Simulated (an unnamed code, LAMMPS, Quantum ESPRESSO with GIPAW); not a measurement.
# NMR parameters of a model of borosilicate glass, Si6B8CaO25, part 2 of 4

LAMMPS, the unnamed code and Quantum ESPRESSO with GIPAW; PBE.

So far: A classical quench; Relaxing the model.

**2. Relaxing the model (continued)**

Level of this step: DFT, PBE, plane waves, PAW, scalar-relativistic, relaxation; PAW set soft_1 (unnamed code).

Relaxation path (22 of 25):

| step | energy less that of the first step (eV) | largest force component (eV/Å) | pressure (GPa) | volume (Å³) |
| --- | --- | --- | --- | --- |
| 1 | 0.0000 | 2.8102 | -7.96 | 545.00 |
| 2 | -1.7436 | 1.3401 | -3.57 | 527.23 |
| 3 | -2.4574 | 0.9802 | 1.20 | 509.90 |
| 4 | -2.6703 | 0.7921 | 1.32 | 510.09 |
| 6 | -2.9395 | 0.3896 | -0.53 | 509.36 |
| 7 | -3.0403 | 0.2835 | -0.52 | 506.17 |
| 8 | -3.1046 | 0.2520 | -0.14 | 504.70 |
| 9 | -3.1869 | 0.4605 | -0.37 | 506.25 |
| 10 | -3.2491 | 0.2535 | 0.16 | 502.39 |
| 11 | -3.2876 | 0.1556 | 0.24 | 500.13 |
| 12 | -3.3033 | 0.2914 | -0.19 | 499.07 |
| 14 | -3.3238 | 0.2150 | 0.31 | 499.19 |
| 15 | -3.3266 | 0.2363 | 0.32 | 498.07 |
| 16 | -3.3304 | 0.0927 | 0.01 | 498.77 |
| 17 | -3.3307 | 0.1118 | -0.08 | 499.06 |
| 18 | -3.3324 | 0.0293 | -0.01 | 498.80 |
| 19* | -3.3601 | 0.0278 | 0.01 | 498.80 |
| 20 | -3.3690 | 0.0523 | -0.02 | 499.09 |
| 22 | -3.3737 | 0.0422 | -0.03 | 499.68 |
| 23 | -3.3743 | 0.0412 | -0.01 | 499.70 |
| 24 | -3.3750 | 0.0225 | 0.01 | 499.65 |
| 25* | -3.3803 | 0.0224 | 0.03 | 499.65 |

Relaxation steps marked * repeat the geometry before them on a plane-wave basis chosen anew for their cell, so energy and pressure can jump there. Other such steps can lie between the rows shown.

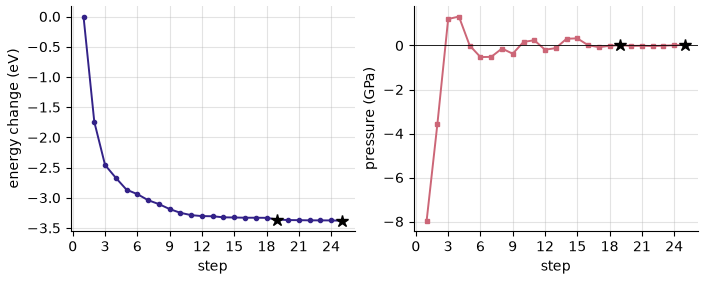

Energy and pressure along the relaxation. Stars mark steps on a basis chosen anew.

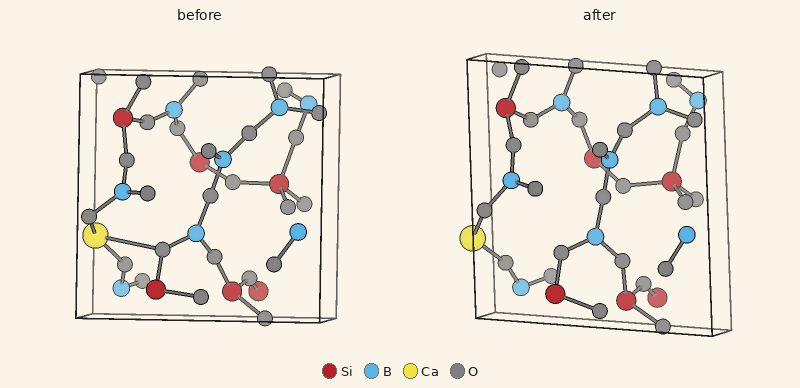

Before and after, at one scale. Bonds to atoms that aren't drawn are left out.

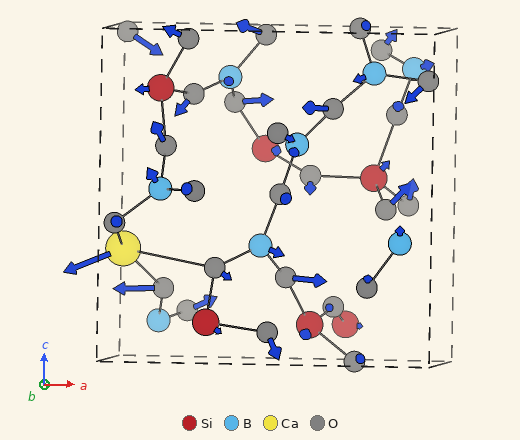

Displacements in the relaxation, exaggerated, measured against the changing cell; the longest in the cell stands for 0.72 Å. Bonds to atoms that aren't drawn are left out. Some periodic images of atoms are drawn too.

| cell as run | before | after | change |
| --- | --- | --- | --- |
| a (Å) | 8.168 | 7.935 | -2.9 % |
| b (Å) | 8.168 | 7.325 | -10.3 % |
| c (Å) | 8.168 | 8.657 | +6.0 % |
| α (°) | 90.00 | 89.13 | -1.0 % |
| β (°) | 90.00 | 96.29 | +7.0 % |
| γ (°) | 90.00 | 87.85 | -2.4 % |
| volume (Å³/atom) | 13.62 | 12.49 | -8.3 % |

The atoms that moved most (Å, as changes of fractional coordinates times the final cell):

| atom | dx | dy | dz | length |
| --- | --- | --- | --- | --- |
| Ca15 | -0.652 | 0.149 | -0.272 | 0.722 |
| O18 | -0.584 | 0.075 | -0.022 | 0.589 |
| O34 | 0.479 | -0.211 | -0.034 | 0.525 |
| O32 | -0.368 | 0.338 | 0.003 | 0.499 |
| O38 | 0.389 | 0.157 | -0.261 | 0.495 |
| O36 | -0.314 | -0.356 | 0.133 | 0.493 |
| O33 | 0.434 | -0.137 | 0.041 | 0.457 |
| O27 | -0.122 | -0.292 | 0.264 | 0.412 |

The relaxed structure:

```xyz
40
Lattice="7.9203 0.1447 -0.4550 0.1447 7.3230 0.0646 -0.4550 0.0646 8.6445" Properties=species:S:1:pos:R:3 pbc="T T T"
Si    2.5677    1.1447    0.8425
Si    6.0943    5.7188    4.5871
Si    5.5690    7.3373    0.6572
Si    0.6961    2.6608    7.0006
Si    4.7327    4.3613    0.5971
Si    3.4038    6.8230    5.2884
B     6.9810    0.5932    2.9174
B     1.0422    0.9503    4.6164
B     4.2413    2.1802    5.3386
B     3.7731    2.7304    2.7486
B     2.4145    4.8381    7.1751
B     1.0746    6.1167    0.9421
B     6.8737    6.5080    7.2955
B     5.7598    3.2527    7.1293
Ca   -0.3945    3.5197    2.6043
O     0.1379    1.3164    3.5882
O     4.0899    0.8929    0.3051
O     0.6063    5.2115    1.7745
O     4.0158    2.6896    4.0878
O     4.4521    5.9590    4.4025
O     6.0183    3.7191   -0.2321
O     2.6830    2.0855    2.2056
O     6.4232    5.8459    6.1944
O     1.4429    4.0635    6.5925
O     4.0013    0.8863    5.6988
O     5.2019    5.8224    1.1400
O     1.0484    1.6381    5.7856
O     1.2508    2.0390    8.3940
O     5.9932    7.3608    7.9561
O     6.8204    7.0773    3.9768
O     2.0164    7.0833    1.3222
O     4.6738    3.0521    6.3246
O     2.9517    5.9518    6.5921
O     4.6438    3.4424    1.9428
O     6.6553    4.4052    3.9332
O     2.8950    4.4513    8.4191
O     6.2743    0.8063    1.7583
O     0.2248    6.2211    8.2163
O     1.9183   -0.0651    4.3730
O     7.0148    2.9313    6.7190
```

**3. Field gradients**

Quadrupolar couplings follow from the ground-state density, with its shape near the nuclei restored by PAW, so they come from a single point.

This step: DFT, PBE, plane waves, PAW, scalar-relativistic, field gradients; PAW set soft_1, on the relaxed atoms.

File input.yaml:

```yaml
crystal:
  lattice:
    - [7.92029927, 0.14469365, -0.45498954]
    - [0.14469365, 7.32304541, 0.06455351]
    - [-0.45498954, 0.06455351, 8.64446228]
  atoms:
    - { symbol: Si, position: [0.32800265, 0.14882894, 0.11361311] }
    - { symbol: Si, position: [0.78809964, 0.76037143, 0.56644249] }
[... 32 atom lines left out ...]
    - { symbol: O, position: [0.85816514, 0.5802324, 0.49583635] }
    - { symbol: O, position: [0.41166353, 0.5909811, 0.99117903] }
    - { symbol: O, position: [0.80457728, 0.0920407, 0.24506188] }
    - { symbol: O, position: [0.06747837, 0.83983752, 0.94775328] }
    - { symbol: O, position: [0.27243408, -0.01885724, 0.52035783] }
    - { symbol: O, position: [0.92612218, 0.37472408, 0.82320801] }
  symmetry: { detect: false }
kpoints:
  mp_grid: { grid: [2, 2, 2] }
scf:
  occupations: { method: fixed }
hamiltonian:
  xc: pbe
  pseudopotentials: { kind: paw, frozen_core: stored, paw: { folder: soft_1 } }
output:
  forces: true
  stress: true
  efg: { quadrupole_moments_barn: { B: 0.04059, Ca: -0.0408, O: -0.02558 } }
  write_density: true
  write_potential: true
  elf: true
  volumetric_format: npy
```

Command:

```
$ dft run input.yaml --threads 4 --pin off --max-ram 14336MiB --backend cpu --events-out ev --progress --plain --runs-dir out
```

Numbers of over 12 decimals in the logs are rounded to 6 here.

Output:

```text
[... set-up, SCF cycles and energies left out ...]
--- PAW observables at the nuclei: V_zz in 10²¹ V/m², potentials from the cell's mean, atoms counted from 1 ---
  atom   1  Si V_zz =    -1.685862   η = 0.8609   by run symmetry: not_imposed
            electrostatic potential = -1353.440055 V   contact ρ = none
  atom   2  Si V_zz =    -4.738641   η = 0.1732   by run symmetry: not_imposed
            electrostatic potential = -1354.393993 V   contact ρ = none
  atom   3  Si V_zz =    -1.407520   η = 0.2472   by run symmetry: not_imposed
            electrostatic potential = -1353.265722 V   contact ρ = none
  atom   4  Si V_zz =    -1.013987   η = 0.4590   by run symmetry: not_imposed
            electrostatic potential = -1353.006206 V   contact ρ = none
  atom   5  Si V_zz =    +1.031747   η = 0.8143   by run symmetry: not_imposed
            electrostatic potential = -1353.088783 V   contact ρ = none
  atom   6  Si V_zz =    +2.703965   η = 0.6585   by run symmetry: not_imposed
            electrostatic potential = -1353.424073 V   contact ρ = none
  atom   7  B  V_zz =    +2.288807   η = 0.1305   by run symmetry: not_imposed   C_q = +2.2464 MHz
            electrostatic potential = -318.703818 V   contact ρ = none
  atom   8  B  V_zz =    +2.573245   η = 0.2021   by run symmetry: not_imposed   C_q = +2.5255 MHz
            electrostatic potential = -318.468768 V   contact ρ = none
  atom   9  B  V_zz =    +2.357193   η = 0.1495   by run symmetry: not_imposed   C_q = +2.3135 MHz
            electrostatic potential = -318.394559 V   contact ρ = none
  atom  10  B  V_zz =    +2.460158   η = 0.0583   by run symmetry: not_imposed   C_q = +2.4146 MHz
            electrostatic potential = -318.299359 V   contact ρ = none
  atom  11  B  V_zz =    +2.386684   η = 0.1661   by run symmetry: not_imposed   C_q = +2.3424 MHz
            electrostatic potential = -318.489562 V   contact ρ = none
  atom  12  B  V_zz =    +2.346861   η = 0.6839   by run symmetry: not_imposed   C_q = +2.3034 MHz
            electrostatic potential = -320.113673 V   contact ρ = none
  atom  13  B  V_zz =    +2.485336   η = 0.2683   by run symmetry: not_imposed   C_q = +2.4393 MHz
            electrostatic potential = -319.144775 V   contact ρ = none
  atom  14  B  V_zz =    +2.259417   η = 0.0940   by run symmetry: not_imposed   C_q = +2.2175 MHz
            electrostatic potential = -318.316110 V   contact ρ = none
  atom  15  Ca V_zz =    +6.240048   η = 0.8399   by run symmetry: not_imposed   C_q = -6.1561 MHz
            electrostatic potential = -2211.238718 V   contact ρ = none
  atom  16  O  V_zz =    +9.011768   η = 0.8103   by run symmetry: not_imposed   C_q = -5.5740 MHz
            electrostatic potential = -617.529604 V   contact ρ = none
  atom  17  O  V_zz =    +9.864038   η = 0.2559   by run symmetry: not_imposed   C_q = -6.1011 MHz
            electrostatic potential = -617.950386 V   contact ρ = none
  atom  18  O  V_zz =    -7.367604   η = 0.2779   by run symmetry: not_imposed   C_q = +4.5570 MHz
            electrostatic potential = -620.152616 V   contact ρ = none
  atom  19  O  V_zz =   +12.335281   η = 0.8041   by run symmetry: not_imposed   C_q = -7.6296 MHz
            electrostatic potential = -617.675341 V   contact ρ = none
  atom  20  O  V_zz =    +9.504188   η = 0.3409   by run symmetry: not_imposed   C_q = -5.8785 MHz
            electrostatic potential = -618.447420 V   contact ρ = none
  atom  21  O  V_zz =    +9.789813   η = 0.3009   by run symmetry: not_imposed   C_q = -6.0552 MHz
            electrostatic potential = -617.428930 V   contact ρ = none
  atom  22  O  V_zz =    +9.853618   η = 0.7445   by run symmetry: not_imposed   C_q = -6.0947 MHz
            electrostatic potential = -617.827310 V   contact ρ = none
  atom  23  O  V_zz =   +11.079706   η = 0.7090   by run symmetry: not_imposed   C_q = -6.8530 MHz
            electrostatic potential = -618.451247 V   contact ρ = none
  atom  24  O  V_zz =   +10.299033   η = 0.1860   by run symmetry: not_imposed   C_q = -6.3702 MHz
            electrostatic potential = -617.946167 V   contact ρ = none
  atom  25  O  V_zz =   +10.793279   η = 0.4008   by run symmetry: not_imposed   C_q = -6.6759 MHz
[...]
atom  26  O  V_zz =    +9.835491   η = 0.2199   by run symmetry: not_imposed   C_q = -6.0835 MHz
[...]
atom  27  O  V_zz =   +11.349741   η = 0.5013   by run symmetry: not_imposed   C_q = -7.0201 MHz
[...]
atom  28  O  V_zz =   +10.871908   η = 0.1470   by run symmetry: not_imposed   C_q = -6.7245 MHz
[...]
atom  29  O  V_zz =   +10.457884   η = 0.6999   by run symmetry: not_imposed   C_q = -6.4684 MHz
[...]
atom  30  O  V_zz =   +10.076760   η = 0.4567   by run symmetry: not_imposed   C_q = -6.2327 MHz
[...]
atom  31  O  V_zz =   +10.593724   η = 0.3511   by run symmetry: not_imposed   C_q = -6.5524 MHz
[...]
atom  32  O  V_zz =   +11.256768   η = 0.3840   by run symmetry: not_imposed   C_q = -6.9626 MHz
[...]
atom  33  O  V_zz =   +11.304849   η = 0.3620   by run symmetry: not_imposed   C_q = -6.9923 MHz
            electrostatic potential = -617.915242 V   contact ρ = none
  atom  34  O  V_zz =   +10.648640   η = 0.5549   by run symmetry: not_imposed   C_q = -6.5864 MHz
            electrostatic potential = -617.588515 V   contact ρ = none
  atom  35  O  V_zz =    +5.618685   η = 0.1734   by run symmetry: not_imposed   C_q = -3.4753 MHz
            electrostatic potential = -620.314461 V   contact ρ = none
  atom  36  O  V_zz =   +10.456489   η = 0.4463   by run symmetry: not_imposed   C_q = -6.4676 MHz
            electrostatic potential = -617.776067 V   contact ρ = none
  atom  37  O  V_zz =   +10.146501   η = 0.4353   by run symmetry: not_imposed   C_q = -6.2758 MHz
            electrostatic potential = -617.558983 V   contact ρ = none
  atom  38  O  V_zz =    +9.776776   η = 0.4372   by run symmetry: not_imposed   C_q = -6.0471 MHz
            electrostatic potential = -618.548159 V   contact ρ = none
  atom  39  O  V_zz =    +9.680218   η = 0.3396   by run symmetry: not_imposed   C_q = -5.9874 MHz
            electrostatic potential = -618.007801 V   contact ρ = none
  atom  40  O  V_zz =   +12.024024   η = 0.4162   by run symmetry: not_imposed   C_q = -7.4371 MHz
            electrostatic potential = -617.842952 V   contact ρ = none
--- Band table (eV; the first three rows and the last of 8) ---
[...]
```

Run time: 18 s. Hardware: 4 threads of Arm Neoverse V2, shared host; peak memory 1.8 GiB.

The largest coupling is 7.6 MHz, on O19 (bridging B-O-B).

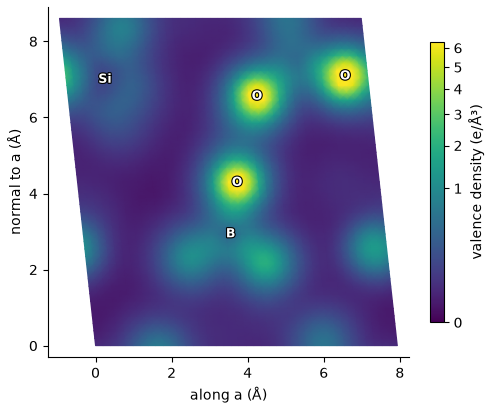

Valence density in the ac plane at fractional y = 0.375, with atoms of Si and B and O within 0.2 Å of it. It is the smooth field of the valence electrons, not physical close to the nuclei. The colour scale is stretched toward low values.

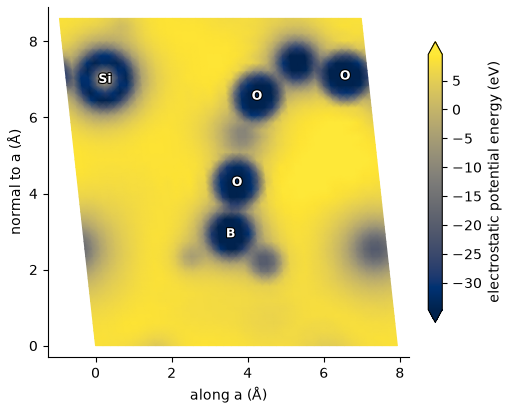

Electrostatic potential energy in the ac plane at fractional y = 0.375, with atoms of Si and B and O within 0.2 Å of it. With pseudopotentials it is smooth inside the atoms' cores, unlike the true potential.

**4. The SCF step for GIPAW**

The magnetic response is built on the occupied wave functions of its own program, converged tightly since errors pass straight into the currents. One k-point at (¼, ¼, ¼) stands for the zone, which converges faster than Γ at the same cost.

A patched development version of Quantum ESPRESSO. The PAW files were made with ld1.x from the pslibrary 1.0.0 recipes, with GIPAW reconstruction switched on.

File scf.in:

```
&control
  calculation = 'scf'
  prefix = 'x'
  outdir = './tmp/'
  pseudo_dir = './'
/
&system
  ibrav = 0
  nat = 40
  ntyp = 4
  ecutwfc = 50
  ecutrho = 330
  nbnd = 104
  nosym = .true.
/
&electrons
  conv_thr = 1.0d-09
  mixing_beta = 0.7
  electron_maxstep = 100
/
ATOMIC_SPECIES
  Si 28.085 Si.pbe-n-kjpaw_psl.1.0.0-gipaw.UPF
  B 10.810 B.pbe-n-kjpaw_psl.1.0.0-gipaw.UPF
  Ca 40.078 Ca.pbe-spn-kjpaw_psl.1.0.0-gipaw.UPF
  O 15.999 O.pbe-n-kjpaw_psl.1.0.0-gipaw.UPF
CELL_PARAMETERS angstrom
  7.92029927 0.14469365 -0.45498954
  0.14469365 7.32304541 0.06455351
  -0.45498954 0.06455351 8.64446228
ATOMIC_POSITIONS crystal
  Si 0.32800265 0.14882894 0.11361311
  Si 0.78809964 0.76037143 0.56644249
  Si 0.69111959 0.98737175 0.10502343
  Si 0.12818407 0.35363713 0.81394343
  Si 0.59239708 0.58300178 0.09590317
  Si 0.44910222 0.91730035 0.62856095
  B 0.90240432 0.05977767 0.38453810
  B 0.16047229 0.12182037 0.54156932
  B 0.56743517 0.28081711 0.64534873
  B 0.48939867 0.36017170 0.34102837
  B 0.34147996 0.64649277 0.84316278
  B 0.12676959 0.83179596 0.10944729
  B 0.90293884 0.86306492 0.88503286
  B 0.76904085 0.42137421 0.86205746
  Ca -0.04158467 0.47885047 0.29549866
  O 0.03808886 0.17534669 0.41578125
  O 0.51789729 0.11114733 0.06171774
  O 0.07532739 0.70836487 0.20395410
  O 0.52919760 0.35242519 0.49809748
  O 0.57820006 0.79760676 0.53376607
  O 0.75137151 0.49293819 0.00901262
  O 0.34931214 0.27549261 0.27147910
  O 0.84018827 0.77502672 0.75500696
  O 0.21647339 0.54382678 0.76996423
  O 0.54275444 0.10425012 0.68702631
  O 0.65172553 0.78078260 0.16034605
  O 0.16731845 0.21442112 0.67648870
  O 0.20936653 0.26566125 0.98005884
  O 0.79361357 0.98105707 0.95481210
  O 0.87253186 0.94480112 0.49891349
  O 0.24615162 0.96100096 0.15872725
  O 0.62658751 0.39768491 0.76164684
  O 0.40277672 0.79793601 0.77782175
  O 0.59249343 0.45615158 0.25252162
  O 0.85816514 0.58023240 0.49583635
  O 0.41166353 0.59098110 0.99117903
  O 0.80457728 0.09204070 0.24506188
  O 0.06747837 0.83983752 0.94775328
  O 0.27243408 -0.01885724 0.52035783
  O 0.92612218 0.37472408 0.82320801
K_POINTS crystal
  1
  0.25 0.25 0.25 1
```

Command:

```
$ mpirun -np 4 pw.x -in scf.in > scf.out
```

Output:

```text
bravais-lattice index     =            0
     lattice parameter (alat)  =      14.9944  a.u.
     unit-cell volume          =    3371.7816 (a.u.)^3
     number of atoms/cell      =           40
     number of atomic types    =            4
     number of electrons       =       208.00
     number of Kohn-Sham states=          104
     kinetic-energy cutoff     =      50.0000  Ry
     charge density cutoff     =     330.0000  Ry
     scf convergence threshold =      1.0E-09
     mixing beta               =       0.7000
     number of iterations used =            8  plain     mixing
     Exchange-correlation= SLA-PW-PBX-PBC
                           (   1   4   3   4   0   0   0)
[...]
Si                4.00    28.08500     Si( 1.00)
     B                 3.00    10.81000     B ( 1.00)
     Ca               10.00    40.07800     Ca( 1.00)
     O                 6.00    15.99900     O ( 1.00)

     No symmetry found
[...]
number of k points=     1
[...]
Dense  grid:   341311 G-vectors     FFT dimensions: (  90,  81,  96)

     Smooth grid:   161051 G-vectors     FFT dimensions: (  72,  64,  75)

     Check: negative core charge=   -0.000004

     Initial potential from superposition of free atoms

     starting charge     207.9895, renormalised to     208.0000
     Starting wfcs are  164 randomized atomic wfcs

     Self-consistent Calculation

     iteration #  1     ecut=    50.00 Ry     beta= 0.70
     Davidson diagonalization with overlap
     ethr =  1.00E-02,  avg # of iterations =  2.0

     negative rho (up, down):  3.428E-05 0.000E+00

     total energy              =   -1544.14517395 Ry
     estimated scf accuracy    <      10.65014983 Ry

     iteration #  2     ecut=    50.00 Ry     beta= 0.70
     Davidson diagonalization with overlap
     ethr =  5.12E-03,  avg # of iterations =  6.0

     negative rho (up, down):  1.239E-03 0.000E+00

     total energy              =   -1549.72693909 Ry
     estimated scf accuracy    <       3.27934751 Ry

     iteration #  3     ecut=    50.00 Ry     beta= 0.70
     Davidson diagonalization with overlap
     ethr =  1.58E-03,  avg # of iterations =  6.0

     negative rho (up, down):  5.392E-04 0.000E+00

     total energy              =   -1550.83703662 Ry
     estimated scf accuracy    <       1.50393604 Ry

     iteration #  4     ecut=    50.00 Ry     beta= 0.70
     Davidson diagonalization with overlap
     ethr =  7.23E-04,  avg # of iterations =  4.0

     negative rho (up, down):  7.095E-05 0.000E+00

     total energy              =   -1550.76550436 Ry
     estimated scf accuracy    <       0.67412328 Ry

     iteration #  5     ecut=    50.00 Ry     beta= 0.70
     Davidson diagonalization with overlap
     ethr =  3.24E-04,  avg # of iterations =  4.0

     total energy              =   -1550.85675563 Ry
     estimated scf accuracy    <       0.11155509 Ry

     iteration #  6     ecut=    50.00 Ry     beta= 0.70
     Davidson diagonalization with overlap
     ethr =  5.36E-05,  avg # of iterations =  9.0

     negative rho (up, down):  2.286E-04 0.000E+00

     total energy              =   -1550.95623066 Ry
     estimated scf accuracy    <       0.29945527 Ry

[...]
negative rho (up, down):  6.215E-04 0.000E+00

[...]
total energy              =   -1551.00010993 Ry
[...]
iteration # 24     ecut=    50.00 Ry     beta= 0.70
     Davidson diagonalization with overlap
     ethr =  6.84E-12,  avg # of iterations =  8.0

     negative rho (up, down):  3.218E-04 0.000E+00

     total energy              =   -1551.00010994 Ry
     estimated scf accuracy    <          7.5E-09 Ry

     iteration # 25     ecut=    50.00 Ry     beta= 0.70
     Davidson diagonalization with overlap
     ethr =  3.62E-12,  avg # of iterations =  4.0

     negative rho (up, down):  3.218E-04 0.000E+00

     total energy              =   -1551.00010994 Ry
     estimated scf accuracy    <          3.4E-09 Ry

     iteration # 26     ecut=    50.00 Ry     beta= 0.70
     Davidson diagonalization with overlap
     ethr =  1.61E-12,  avg # of iterations =  6.0

     negative rho (up, down):  3.217E-04 0.000E+00

     End of self-consistent calculation
     [one-electron energies left out]

!    total energy              =   -1551.00010994 Ry
     total all-electron energy =     -9005.433250 Ry
     estimated scf accuracy    <          6.6E-10 Ry

     The total energy is the sum of the following terms:
     one-electron contribution =    -531.09068063 Ry
     hartree contribution      =     373.99528135 Ry
     xc contribution           =    -262.65655323 Ry
     ewald contribution        =    -576.83473837 Ry
     one-center paw contrib.   =    -554.41341905 Ry

     convergence has been achieved in  26 iterations
[...]
JOB DONE.
```

(Continued in part 3 of 4.)

[Banner, clock, file and message-heading lines were taken out of the pw.x and gipaw.x logs.]

[Logs are printed without paths, hosts, clocks, repeated set-up lines and the standing remarks that a program may print on its own settings, such as how far it seeks lower states.]

[Hosts, paths, dates, database ids (printed as entryN), source tags and the programs' standing remarks are cut or masked in the printed files.]

[Where a shifted k mesh is named, it is that of the shielding runs; field gradients and relaxations by the unnamed code can have run on the unshifted mesh.]

[This study's Quantum ESPRESSO runs used a patched development version (8.0dev).]
